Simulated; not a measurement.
# PbS seen along its three axes

PbS in the hexagonal space group P6₃/mmc, a = 4.945 Å and c = 5.934 Å. Cell and atoms were relaxed with PBEsol.

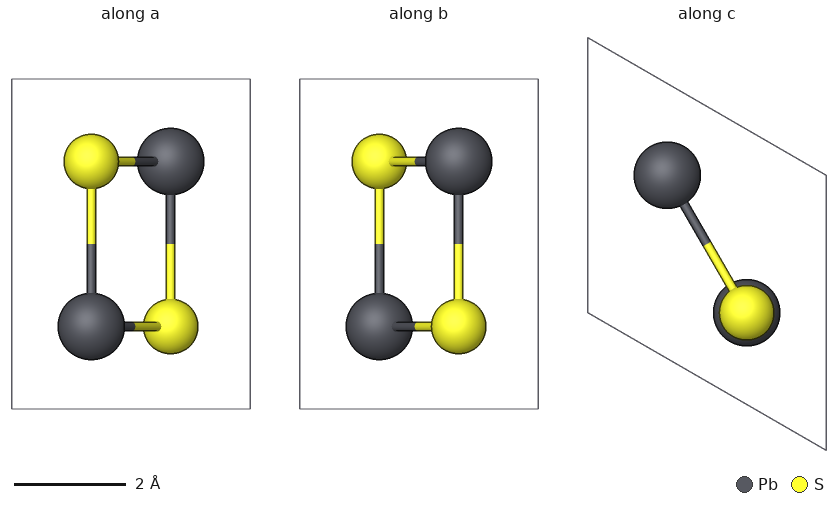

Down c the outline of the cell is a rhombus with angles of 60° and 120°, 4.95 Å on a side. The other two views show the cell's height c = 5.93 Å.

Atoms that lie behind one another merge in such a view: the 4 balls drawn show at 4 places down a, 4 places down b and 2 places down c.

This arrangement was built for the calculation; it isn't taken from a measured crystal.

Measured cost: 2.5 s on 4 threads of Intel Xeon Platinum 8488C (Sapphire Rapids), shared host (cell relaxation, PBEsol, PbS, 4 atoms, k-mesh 6×6×4, cutoff 420 eV).
